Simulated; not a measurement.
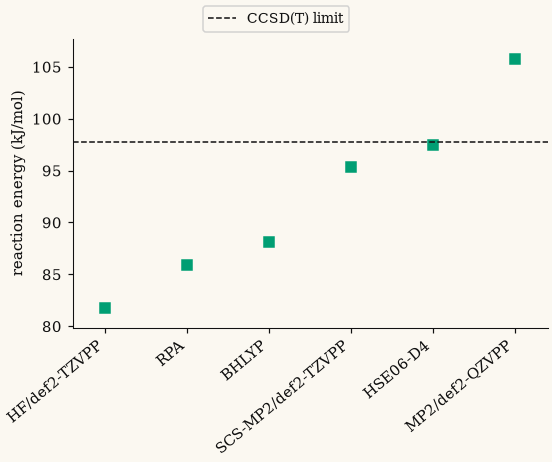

Electronic reaction energy of CH₆ClNSi₂ (Cl[SiH]1C[SiH2]N1) + H₂ ([H][H]) → CH₇NSi₂ (C1[SiH2]N[SiH2]1) + HCl (Cl) (SMILES in brackets) at several levels (functionals in def2-TZVPP unless a basis is named), isolated molecules at PBE0-D4 triple-zeta geometries, minima by their frequencies, no zero-point or thermal terms. The line is frozen-core CCSD(T) at the basis limit (MP2 extrapolated from triple and quadruple zeta, plus CCSD(T) less MP2 in a smaller set). RPA holds a correlation term that converges slowly with the basis, so part of the distance to the limit is basis error. No dispersion term is added to BHLYP. The distance of SCS-MP2/def2-TZVPP and MP2/def2-QZVPP to the limit includes basis error. The limit lies 5.4 kJ/mol from CCSD(T)/def2-TZVPP, so the line itself is uncertain by a part of that.

**Which level comes closest to the line (CCSD(T) limit), and which misses most?**

Closest HSE06-D4 (97.4 kJ/mol), against 97.8 kJ/mol; farthest HF/def2-TZVPP (81.8 kJ/mol).

**What range do the values span, the line included?**

From 81.8 kJ/mol (HF/def2-TZVPP) to 105.8 kJ/mol (MP2/def2-QZVPP).
